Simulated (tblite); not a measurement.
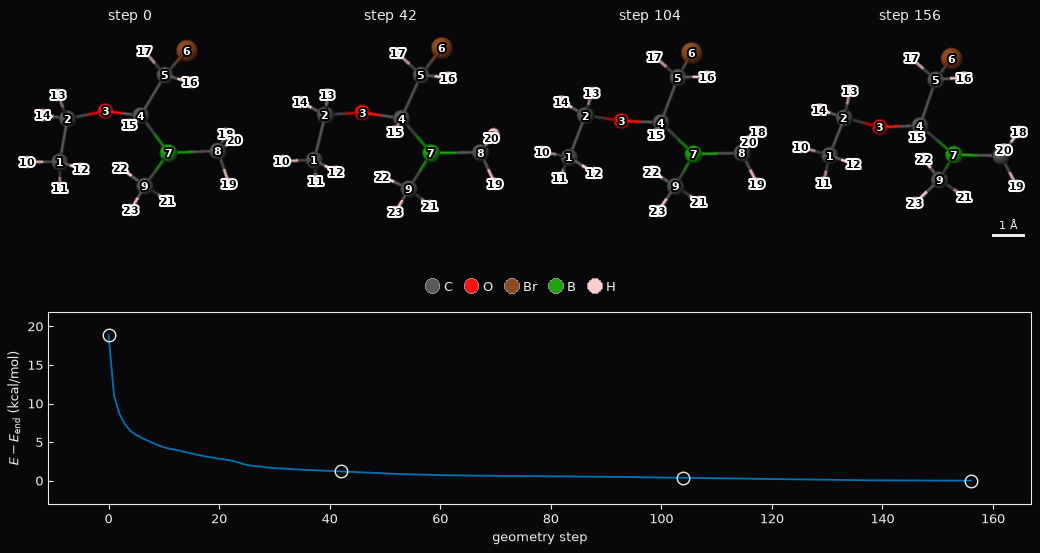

Frames of a relaxation of C6H14BBrO, marked on the history of the run. A ball-and-stick model, seen at a tilt.

The calculation used tblite 0.8.0, GFN2-xTB geometry optimisation, gas phase. 

Describe the path.

The largest move after the best rigid fit is that of H22, 1.13 Å. Largest moves by element: H 1.13 Å, C 0.82 Å, Br 0.69 Å, O 0.54 Å, B 0.40 Å. Near-neighbour distances that change, for instance: C2–O3 1.354 → 1.409 Å, B7–C9 1.614 → 1.563 Å, C2–H14 1.141 → 1.094 Å, C5–Br6 1.905 → 1.949 Å. Bond angles that change, for instance: H18–C8–H20 114.9° → 106.7°, C8–B7–C9 114.7° → 122.6°, H22–C9–H23 111.7° → 104.7°. Among other motions, groups turn about O3–C4 by about 35°, C4–B7 by about 35°, C2–O3 by about 25°. After 156 geometry steps the energy has fallen by 18.9 kcal/mol. From step 0 to 42: H14 moves most (0.56 Å), energy −17.7 kcal/mol. From step 42 to 104: H11 moves most (0.59 Å), energy −0.83 kcal/mol. From step 104 to 156: H22 moves most (0.62 Å), energy −0.38 kcal/mol.

```csv
step,"E − E(0), kcal/mol"
0,0.00
1,-7.90
2,-10.26
3,-11.60
4,-12.45
5,-12.95
6,-13.33
7,-13.66
8,-14.00
9,-14.30
10,-14.56
18,-15.81
25,-16.84
33,-17.39
41,-17.65
48,-17.88
56,-18.09
64,-18.21
71,-18.26
79,-18.31
87,-18.35
95,-18.42
102,-18.49
110,-18.55
118,-18.66
125,-18.71
133,-18.80
141,-18.84
148,-18.86
156,-18.89
```

Time and hardware: the GFN2-xTB geometry optimisation behind this (23 atoms in its input) needed 2.6 s (wall time) on one thread of Arm Neoverse N1, with a peak memory of 0.18 GiB. The host was shared, so the time is rough.
